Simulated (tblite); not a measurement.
```xyz
18
charge 0, multiplicity 1
C     2.4203    0.2560    1.2978
C     2.1441   -0.2742   -0.0594
S     3.2324   -1.1865   -0.8541
Si    0.4966    0.0751   -0.9140
C    -0.8495   -1.2333   -0.5749
C    -2.1756   -0.4666   -0.4573
Si   -1.7953    1.2747    0.2246
O    -0.2035    1.3546   -0.1698
H     1.6690   -0.1162    1.9956
H     3.4136   -0.0228    1.6450
H     2.3217    1.3419    1.2813
H     0.6898    0.4140   -2.3196
H    -0.9135   -2.0089   -1.3368
H    -0.6413   -1.7430    0.3690
H    -2.6138   -0.3652   -1.4521
H    -2.8955   -1.0290    0.1371
H    -2.4541    2.3500   -0.5024
H    -1.8542    1.3857    1.6782
```

Describe the molecule in this file.

The molecule is C4H10OSSi2. As SMILES it reads `CC(=S)[Si@H]1CC[SiH2]O1`. Independent rings (smallest set): 1 of 5 members. Among its groups: Si–H bond, Si–O bond. The point group is C1. Coordination: 3 C tetrahedral; 1 C trigonal planar; 2 Si tetrahedral; 1 O bent.

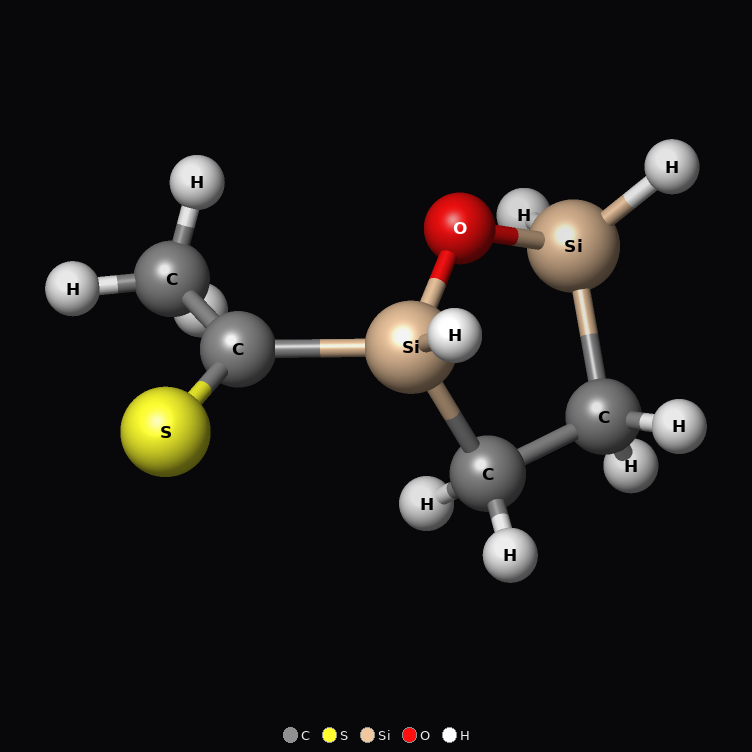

The picture comes from a calculation with tblite.

The GFN2-xTB harmonic vibrations run behind this (18 atoms in its input) took 0.78 s of wall time on one thread of Arm Neoverse V2, with a peak memory of 0.18 GiB. The host was shared with other jobs.
